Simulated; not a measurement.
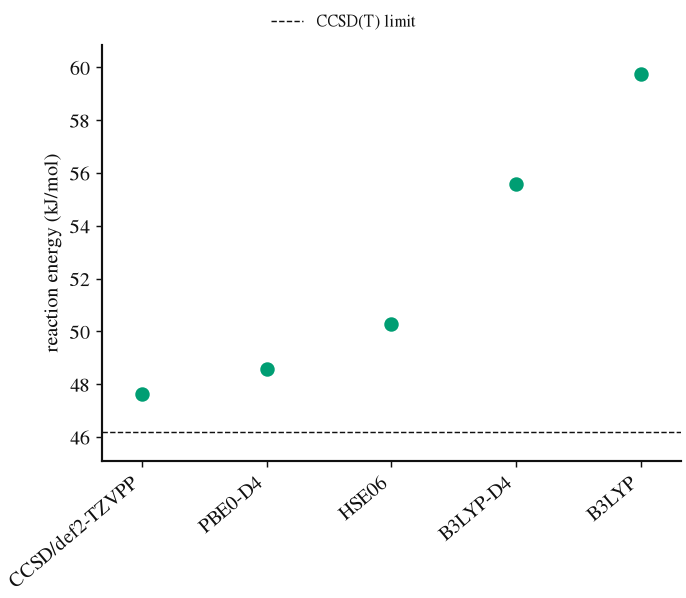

Electronic reaction energy of GeF₂ ([F][Ge][F]) [singlet] + NH₃ (N) → GeNH₂F ([NH2][Ge][F]) [singlet] + HF (F) (SMILES in brackets) at several levels (functionals in def2-TZVPP unless a basis is named), isolated molecules at PBE0-D4 triple-zeta geometries, minima by their frequencies, no zero-point or thermal terms. The line is frozen-core CCSD(T) at the basis limit (MP2 extrapolated from triple and quadruple zeta, plus CCSD(T) less MP2 in a smaller set). No dispersion term is added to HSE06 and B3LYP. The distance of CCSD/def2-TZVPP to the limit includes basis error.

What range do the values span, the line included?

From 46.2 kJ/mol (CCSD(T) limit) to 59.7 kJ/mol (B3LYP).

Give the values.

```
          level  kJ/mol  less CCSD(T) limit
CCSD/def2-TZVPP    47.6                 1.5
        PBE0-D4    48.6                 2.4
          HSE06    50.3                 4.1
       B3LYP-D4    55.6                 9.4
          B3LYP    59.7                13.6
  CCSD(T) limit    46.2                 0.0
```

Caveats: no scalar relativity up to krypton; outer-core shells are correlated without core-valence functions, which makes the correlated values less sure.
